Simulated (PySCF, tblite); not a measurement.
# C₃H₁₃PSi, a complex of two parts: infrared bands, NMR shifts, interaction energy, core binding energies and electronic excitations, part 3 of 3

tblite 0.8.0 and PySCF 2.14.0. Atoms count from 0, parts from 1. Earlier steps stand in the parts before.

## 8. Excited states and response: wB97X-D/def2-SVP

The job: settings as JSON, then the geometry in Å.

```
{"job": {"kind": "uv", "xc": "wB97X-D", "basis": "def2-SVP", "nstates": 3, "ntriplets": 2, "tda": true, "scf": {"level_shift": 0.9, "max_cycle": 71}}, "charge": 0, "multiplicity": 1, "parts": [{"atoms": "0-13", "charge": 0, "multiplicity": 1}, {"atoms": "14-17", "charge": 0, "multiplicity": 1}]}
C     -1.829488     0.005002     0.041408
Si    -0.000688     0.524108    -0.039737
C      0.858577    -0.415807    -1.452225
C      0.846449     0.114066     1.616194
H     -2.327530     0.177111    -0.908423
H     -1.926301    -1.054277     0.270378
H     -2.371851     0.557306     0.803306
H      0.088013     1.977867    -0.277561
H      0.443741    -0.137257    -2.416118
H      0.731376    -1.490490    -1.346468
H      1.924634    -0.210966    -1.480167
H      0.825996    -0.952714     1.822026
H      0.357511     0.616052     2.445926
H      1.886817     0.425180     1.613520
P     -1.962398    -2.849685    -2.087461
H     -1.318195    -3.582157    -1.097979
H     -2.162941    -3.984098    -2.862219
H     -3.195656    -2.998862    -1.467904
```

Method: TDA wB97X-D/def2-SVP, vertical, gas phase, core orbitals frozen in the response.

Standard output:

```text
final grid: 127312 points
cycle   1  E = -752.5675711628  dE = -9.374e-02  |g| = 4.946e-01  |ddm| = 3.587e+00
cycle   2  E = -752.6449422674  dE = -7.737e-02  |g| = 2.021e-01  |ddm| = 3.601e-01
cycle   3  E = -752.6604445517  dE = -1.550e-02  |g| = 1.065e-01  |ddm| = 2.192e-01
cycle   4  E = -752.6654096874  dE = -4.965e-03  |g| = 5.564e-02  |ddm| = 1.332e-01
cycle   5  E = -752.6669469728  dE = -1.537e-03  |g| = 3.034e-02  |ddm| = 9.180e-02
cycle   6  E = -752.6674373627  dE = -4.904e-04  |g| = 1.713e-02  |ddm| = 5.433e-02
cycle   7  E = -752.6676013977  dE = -1.640e-04  |g| = 9.868e-03  |ddm| = 3.130e-02
cycle   8  E = -752.6676575908  dE = -5.619e-05  |g| = 5.729e-03  |ddm| = 1.771e-02
cycle   9  E = -752.6676767948  dE = -1.920e-05  |g| = 3.386e-03  |ddm| = 1.012e-02
cycle  10  E = -752.6676836011  dE = -6.806e-06  |g| = 2.012e-03  |ddm| = 6.114e-03
cycle  11  E = -752.6676860168  dE = -2.416e-06  |g| = 1.204e-03  |ddm| = 3.766e-03
cycle  12  E = -752.6676868788  dE = -8.620e-07  |g| = 7.283e-04  |ddm| = 2.333e-03
cycle  13  E = -752.6676871950  dE = -3.162e-07  |g| = 4.422e-04  |ddm| = 1.475e-03
cycle  14  E = -752.6676873121  dE = -1.171e-07  |g| = 2.705e-04  |ddm| = 9.303e-04
cycle  15  E = -752.6676873564  dE = -4.433e-08  |g| = 1.649e-04  |ddm| = 5.893e-04
cycle  16  E = -752.6676873730  dE = -1.661e-08  |g| = 1.015e-04  |ddm| = 3.692e-04
cycle  17  E = -752.6676873794  dE = -6.373e-09  |g| = 6.246e-05  |ddm| = 2.345e-04
cycle  18  E = -752.6676873818  dE = -2.453e-09  |g| = 3.846e-05  |ddm| = 1.491e-04
cycle  19  E = -752.6676873828  dE = -9.416e-10  |g| = 2.375e-05  |ddm| = 9.531e-05
level shift removed, Fock matrix diagonalised once more
converged SCF energy = -752.6676873828

Static polarisability (au): isotropic 78.599, principal 71.837 77.357 86.603

Singlet excitations
state   eV       nm        f      main configurations
  1   8.1166    152.8   0.16411   H->L 0.87
  2   8.2166    150.9   0.12580   H->L+1 0.89
  3   8.4405    146.9   0.12214   H->L+2 0.81

Triplet excitations (Tamm-Dancoff, eV): 6.4891 6.5015

== part 1 alone, relaxed ==
final grid: 99272 points
cycle   1  E = -409.5783255953  dE =  3.782e-02  |g| = 4.041e-01  |ddm| = 3.247e+00
cycle   2  E = -409.6269510310  dE = -4.863e-02  |g| = 1.646e-01  |ddm| = 3.021e-01
cycle   3  E = -409.6366365491  dE = -9.686e-03  |g| = 8.448e-02  |ddm| = 1.944e-01
cycle   4  E = -409.6395622167  dE = -2.926e-03  |g| = 4.180e-02  |ddm| = 1.137e-01
cycle   5  E = -409.6403656906  dE = -8.035e-04  |g| = 2.133e-02  |ddm| = 7.886e-02
cycle   6  E = -409.6405849238  dE = -2.192e-04  |g| = 1.130e-02  |ddm| = 4.513e-02
cycle   7  E = -409.6406478594  dE = -6.294e-05  |g| = 6.153e-03  |ddm| = 2.510e-02
cycle   8  E = -409.6406667921  dE = -1.893e-05  |g| = 3.385e-03  |ddm| = 1.347e-02
cycle   9  E = -409.6406725825  dE = -5.790e-06  |g| = 1.887e-03  |ddm| = 7.181e-03
cycle  10  E = -409.6406744022  dE = -1.820e-06  |g| = 1.059e-03  |ddm| = 3.931e-03
cycle  11  E = -409.6406749796  dE = -5.773e-07  |g| = 6.026e-04  |ddm| = 2.190e-03
cycle  12  E = -409.6406751684  dE = -1.889e-07  |g| = 3.453e-04  |ddm| = 1.247e-03
cycle  13  E = -409.6406752312  dE = -6.281e-08  |g| = 1.989e-04  |ddm| = 7.213e-04
cycle  14  E = -409.6406752524  dE = -2.119e-08  |g| = 1.152e-04  |ddm| = 4.226e-04
cycle  15  E = -409.6406752597  dE = -7.237e-09  |g| = 6.707e-05  |ddm| = 2.497e-04
cycle  16  E = -409.6406752622  dE = -2.508e-09  |g| = 3.910e-05  |ddm| = 1.492e-04
cycle  17  E = -409.6406752631  dE = -8.778e-10  |g| = 2.294e-05  |ddm| = 8.916e-05
level shift removed, Fock matrix diagonalised once more
converged SCF energy = -409.6406752631

Static polarisability (au): isotropic 56.115, principal 52.272 58.031 58.043

Singlet excitations
state   eV       nm        f      main configurations
  1   9.4256    131.5   0.16131   H-1->L 0.81
  2   9.4259    131.5   0.16101   H->L 0.80
  3   9.5173    130.3   0.00001   H->L+2 0.42, H-1->L+1 0.41

Triplet excitations (Tamm-Dancoff, eV): 8.9413 8.9427

== part 2 alone, relaxed ==
final grid: 28048 points
cycle   1  E = -342.9884540925  dE = -1.610e-01  |g| = 2.941e-01  |ddm| = 1.521e+00
cycle   2  E = -343.0189233932  dE = -3.047e-02  |g| = 1.189e-01  |ddm| = 1.981e-01
cycle   3  E = -343.0247549296  dE = -5.832e-03  |g| = 6.514e-02  |ddm| = 1.009e-01
cycle   4  E = -343.0267750668  dE = -2.020e-03  |g| = 3.637e-02  |ddm| = 6.789e-02
cycle   5  E = -343.0274661533  dE = -6.911e-04  |g| = 2.053e-02  |ddm| = 4.213e-02
cycle   6  E = -343.0276963729  dE = -2.302e-04  |g| = 1.175e-02  |ddm| = 2.450e-02
cycle   7  E = -343.0277750790  dE = -7.871e-05  |g| = 6.848e-03  |ddm| = 1.446e-02
cycle   8  E = -343.0278020349  dE = -2.696e-05  |g| = 4.113e-03  |ddm| = 8.677e-03
cycle   9  E = -343.0278118173  dE = -9.782e-06  |g| = 2.463e-03  |ddm| = 5.556e-03
cycle  10  E = -343.0278152764  dE = -3.459e-06  |g| = 1.503e-03  |ddm| = 3.536e-03
cycle  11  E = -343.0278165545  dE = -1.278e-06  |g| = 9.141e-04  |ddm| = 2.320e-03
cycle  12  E = -343.0278170257  dE = -4.712e-07  |g| = 5.573e-04  |ddm| = 1.495e-03
cycle  13  E = -343.0278172008  dE = -1.751e-07  |g| = 3.405e-04  |ddm| = 9.528e-04
cycle  14  E = -343.0278172664  dE = -6.561e-08  |g| = 2.081e-04  |ddm| = 6.124e-04
cycle  15  E = -343.0278172912  dE = -2.474e-08  |g| = 1.271e-04  |ddm| = 3.937e-04
cycle  16  E = -343.0278173005  dE = -9.353e-09  |g| = 7.771e-05  |ddm| = 2.521e-04
cycle  17  E = -343.0278173041  dE = -3.540e-09  |g| = 4.747e-05  |ddm| = 1.623e-04
cycle  18  E = -343.0278173054  dE = -1.348e-09  |g| = 2.895e-05  |ddm| = 1.045e-04
cycle  19  E = -343.0278173059  dE = -5.119e-10  |g| = 1.770e-05  |ddm| = 6.701e-05
level shift removed, Fock matrix diagonalised once more
converged SCF energy = -343.0278173059

Static polarisability (au): isotropic 21.129, principal 19.374 22.006 22.007

Singlet excitations
state   eV       nm        f      main configurations
  1   8.3166    149.1   0.14329   H->L 0.82, H->L+1 0.11
  2   8.3171    149.1   0.14332   H->L+1 0.82, H->L 0.11
  3   8.8588    140.0   0.12519   H->L+2 0.98

Triplet excitations (Tamm-Dancoff, eV): 6.5621 6.5626
```

Wall time 31 s (1 thread of Intel Xeon Platinum 8559C, shared host); peak memory 0.77 GiB.

Despite a large level shift, the SCF converged in each of its 3 runs, the longest in 19 cycles.

Frontier orbitals and where they lie:

```
orbital      eV                         atoms
 HOMO−3  -10.60     H7 34 %, Si1 30 %, C0 9 %
 HOMO−2  -10.31    C3 32 %, C0 26 %, Si1 25 %
 HOMO−1  -10.29    C2 38 %, Si1 26 %, C0 13 %
   HOMO   -9.68                      P14 83 %
   LUMO    2.96    P14 41 %, H16 24 %, H5 9 %
 LUMO+1    3.13  P14 54 %, H15 18 %, H17 18 %
 LUMO+2    3.37  P14 24 %, H15 23 %, H17 14 %
```

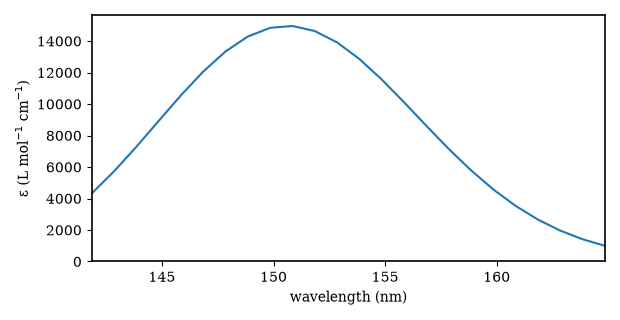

Absorption spectrum: each of the 3 states is a Gaussian band of 0.4 eV half-width at 1/e. Beyond the last state computed it falls off for lack of states.

Further results of this job:

```
           property  computed
  dipole moment (D)      1.27
polarisability (Å³)     11.65
 HOMO–LUMO gap (eV)     12.64
      −ε(HOMO) (eV)      9.68
```

What binding changes (parts relaxed alone, same level, their own basis):

```
part  S1 alone (eV)      f  α alone (Å³)
   1           9.43  0.161          8.32
   2           8.32  0.143          3.13
```

## 9. Side by side

Energies in kcal/mol, with wall time:

```
                  run  counterpoise  BSSE  electrostatic  Pauli  orbital  dispersion  time
PBE0-D3(BJ)/def2-SVPD         -0.91  1.09          -1.25   2.76    -1.65       -1.85  41 s
    PBE0-D4/def2-SVPD         -0.82  1.09          -1.25   2.76    -1.65       -1.77  23 s
```

## 10. Outcome

What follows sums up all 3 parts.

```
                                                    quantity                                                                               value
                                   binding energy (GFN2-xTB)                                                                      -2.17 kcal/mol
                   strongest single infrared mode (GFN2-xTB)                                                                           2151 cm⁻¹
                      13C shifts against TMS (PBE0/pcSseg-1)                                                                  0.5, 0.0, -2.0 ppm
                       1H shifts against TMS (PBE0/pcSseg-1)  4.47, 1.55, 1.47, 1.38, 0.34, 0.29, 0.23, 0.13, 0.09, 0.08, 0.08, -0.05, -0.35 ppm
                     29Si shifts against TMS (PBE0/pcSseg-1)                                                                           -20.4 ppm
                    31P shifts against H3PO4 (PBE0/pcSseg-1)                                                                          -287.1 ppm
                             largest proton shift on binding                                                                       H5, -0.34 ppm
    interaction energy, counterpoise (PBE0-D3(BJ)/def2-SVPD)                                                                      -0.91 kcal/mol
                                         superposition error                                                                       1.09 kcal/mol
                           binding energy (with deformation)                                                                      -1.02 kcal/mol
             ΔG of binding, 298 K, 1 atm (xTB thermal terms)                                                                       +7.5 kcal/mol
C1s binding energies, SCAN/pcX-2 (standing for 1 of 3 atoms)                                                                        C0 289.72 eV
                            P2p binding energies, SCAN/pcX-2                                                                       P14 137.15 eV
                           lowest singlet (wB97X-D/def2-SVP)                                                         8.12 eV (153 nm), f = 0.164
                                              lowest triplet                                                                             6.49 eV
 range of the interaction energy over the runs of this table                                                             -0.91 to -0.82 kcal/mol
```

In words: In the structure that the search hands on, at its xTB geometry, the leading contact, judged by the atoms' radii, is C0···P14 (at van der Waals distance, 3.56 Å). At GFN2-xTB the lowest mode is imaginary (18i cm⁻¹), so the geometry is not a minimum there. At PBE0/pcSseg-1: Shielding is most anisotropic at P14 (span 68 ppm, paramagnetic term -361 ppm). On binding (GIAO PBE0/pcSseg-1 NMR shielding, non-relativistic, gas phase), H5 moves most among the protons, 0.34 ppm upfield. The attractive terms split as dispersion 39 %, orbital 35 %, electrostatic 26 %, against 2.76 kcal/mol of Pauli repulsion. The terms sum to the uncorrected energy, so the orbital term holds the superposition error. With harmonic xTB thermal terms the free energy of binding in the gas phase is about +7.5 kcal/mol; soft modes make that rough, and the xTB geometry has an imaginary mode. The geometry is that of tight binding, not a minimum at this level, so the binding values are rough. A part with a negative deformation was relaxed at another level. The basis of wB97X-D/def2-SVP has no diffuse functions, so Rydberg states are missing and the high states are unreliable. The interaction energy runs from -0.91 (PBE0-D3(BJ)/def2-SVPD) to -0.82 kcal/mol (PBE0-D4/def2-SVPD).
